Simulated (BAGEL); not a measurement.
# BF2 (SMILES F[B]F): UHF/6-31G(d) (density fitting with qzvpp-jkfit, spherical functions)

Aim: the energy change on altering one bond length of BF2 at UHF/6-31G* (density fitting with qzvpp-jkfit, spherical functions), from 2 runs. 

The calculation is run with BAGEL 1.2.2.

2 further runs of the same task are left out: 2 set aside as unsound or not needed. Runs told in other sessions of the task aren't counted.

### 1 Starting point

BF2: 3 atoms, total charge 0, spin state doublet. SMILES: `F[B]F`. Geometry: relaxed at PBE0-D4/def2-TZVP.

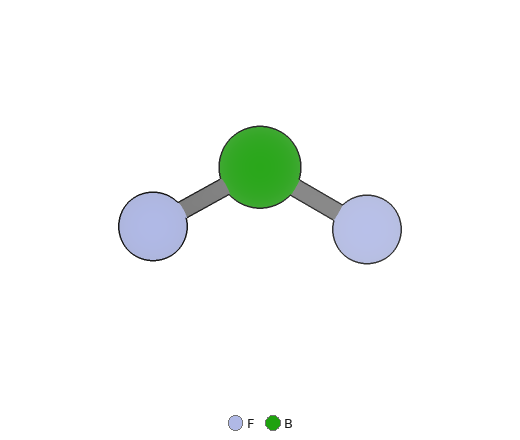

The structure, seen from a chosen angle (fluorine light blue, boron green).

### 2 A single-point energy at UHF/6-31G(d) (density fitting with qzvpp-jkfit, spherical functions)

input.json

```json
{ "bagel" : [

{
  "title" : "molecule",
  "basis" : "6-31gs.json",
  "df_basis" : "qzvpp-jkfit",
  "angstrom" : "true",
  "geometry" : [
    { "atom" : "F", "xyz" : [    0.513100,   -1.044300,    0.160000 ] },
    { "atom" : "B", "xyz" : [    0.279000,    0.240500,    0.181300 ] },
    { "atom" : "F", "xyz" : [   -0.802900,    0.738900,   -0.354600 ] }
  ]
},
{
  "title" : "uhf",
  "charge" : 0,
  "nopen" : 1
},
{
  "title" : "print",
  "file" : "orbitals.molden",
  "orbitals" : "true"
}

]}
```

The basis set 6-31G* is read from a file made from the Basis Set Exchange's data (not shown).

On the command line:

```bash
BAGEL_NUM_THREADS=1 BAGEL input.json > input.out
```

The log of the run:

```text
* using 1 threads per process

  ===============================================================
  ===============================================================

  *** Geometry ***

  { "atom" : "F", "xyz" : [      0.969618,     -1.973441,      0.302356 ] },
  { "atom" : "B", "xyz" : [      0.527234,      0.454479,      0.342607 ] },
  { "atom" : "F", "xyz" : [     -1.517261,      1.396319,     -0.670097 ] },

  Number of auxiliary basis functions:      229

  Since a DF basis is specified, we compute 2- and 3-index integrals:
    o Being stored without compression. Storage requirement is 0.003 GB

  Number of basis functions:       42
  Number of electrons      :       23

    * METHOD: MOLECULE                             0.06

  *** Open-shell HF ***

  === Nuclear Repulsion ===
    55.3022842978

      * DIIS with orbital gradients will be used.

  === UHF iteration (6-31gs.json) ===
      0       -223.43842407          0.06950976           0.01
      1       -223.55159083          0.04563099           0.02
      2       -223.59001139          0.02680080           0.02
      3       -223.61033627          0.00148502           0.02
      4       -223.61085074          0.00030053           0.01
      5       -223.61088134          0.00009322           0.02
      6       -223.61088749          0.00002536           0.01
      7       -223.61088830          0.00001078           0.01
      8       -223.61088846          0.00000154           0.02
      9       -223.61088847          0.00000054           0.02
     10       -223.61088847          0.00000022           0.02
     11       -223.61088847          0.00000008           0.02
     12       -223.61088847          0.00000004           0.02
     13       -223.61088847          0.00000001           0.02
     14       -223.61088847          0.00000000           0.02
    * SCF iteration converged.

    * S^2 (UHF) is 0.7520

    * Permanent dipole moment:
           (   -0.176081,    -0.163213,    -0.115712) a.u.

    * METHOD: UHF                                  0.27

    * METHOD: PRINT                                0.01

  ===============================================================
```

Wall time 0.48 s (1 thread of Arm Neoverse N1, shared host).

### 3 The distorted shape at the same level

input.json

```json
{ "bagel": [

{
  "title": "molecule",
  "basis": "6-31gs.json",
  "df_basis": "qzvpp-jkfit",
  "angstrom": "true",
  "geometry": [
    { "atom": "F", "xyz": [    0.583336,   -1.429774,    0.153609 ] },
    { "atom": "B", "xyz": [    0.279000,    0.240500,    0.181300 ] },
    { "atom": "F", "xyz": [   -0.802900,    0.738900,   -0.354600 ] }
  ]
},
{
  "title": "uhf",
  "charge": 0,
  "nopen": 1
},
{
  "title": "print",
  "file": "orbitals.molden",
  "orbitals": "true"
}

]}
```

The basis set 6-31G* is read from a file made from the Basis Set Exchange's data (not shown).

On the command line:

```bash
BAGEL_NUM_THREADS=1 BAGEL input.json > input.out
```

The log of the run:

```text
* using 1 threads per process

  ===============================================================
  ===============================================================

  *** Geometry ***

  { "atom" : "F", "xyz" : [      1.102345,     -2.701881,      0.290279 ] },
  { "atom" : "B", "xyz" : [      0.527234,      0.454479,      0.342607 ] },
  { "atom" : "F", "xyz" : [     -1.517261,      1.396319,     -0.670097 ] },

  Number of auxiliary basis functions:      229

  Since a DF basis is specified, we compute 2- and 3-index integrals:
    o Being stored without compression. Storage requirement is 0.003 GB

  Number of basis functions:       42
  Number of electrons      :       23

    * METHOD: MOLECULE                             0.06

  *** Open-shell HF ***

  === Nuclear Repulsion ===
    48.5930302456

      * DIIS with orbital gradients will be used.

  === UHF iteration (6-31gs.json) ===
      0       -223.30565181          0.07662516           0.01
      1       -223.42715528          0.05953271           0.02
      2       -223.48927832          0.03965751           0.02
      3       -223.53934582          0.00232047           0.02
      4       -223.54065485          0.00114778           0.02
      5       -223.54091093          0.00044642           0.02
      6       -223.54095806          0.00014682           0.02
      7       -223.54096522          0.00005223           0.02
      8       -223.54096639          0.00001830           0.01
      9       -223.54096660          0.00000915           0.02
     10       -223.54096667          0.00000511           0.01
     11       -223.54096671          0.00000307           0.01
     12       -223.54096674          0.00000184           0.01
     13       -223.54096674          0.00000118           0.01
     14       -223.54096674          0.00000068           0.01
     15       -223.54096674          0.00000037           0.02
     16       -223.54096674          0.00000018           0.01
     17       -223.54096674          0.00000008           0.01
     18       -223.54096674          0.00000004           0.02
     19       -223.54096674          0.00000003           0.02
     20       -223.54096674          0.00000002           0.02
     21       -223.54096674          0.00000001           0.02
     22       -223.54096674          0.00000001           0.02
    * SCF iteration converged.

    * S^2 (UHF) is 0.7594

    * Permanent dipole moment:
           (    0.032110,    -0.939999,    -0.091993) a.u.

    * METHOD: UHF                                  0.39

    * METHOD: PRINT                                0.01

  ===============================================================
```

It took 0.6 s on 1 thread of Arm Neoverse N1, shared host.

### 4 Summary of results

Level: UHF/6-31G* (density fitting with qzvpp-jkfit, spherical functions).

| quantity | value |
| --- | --- |
| first shape: total energy | -223.61089 Eh |
| first shape: dipole moment | 0.68 D |
| first shape: ⟨S²⟩ | 0.752 |
| distorted shape: total energy | -223.54097 Eh |
| distorted shape: dipole moment | 2.40 D |
| distorted shape: ⟨S²⟩ | 0.759 |
| energy change with the F1–B2 bond stretched from 1.306 to 1.698 Å | 1.903 eV |

**Reading.** With the F1–B2 bond stretched from 1.306 to 1.698 Å the energy rises by 1.90 eV (184 kJ/mol). The first shape isn't relaxed at this level, so the change isn't measured from a minimum.
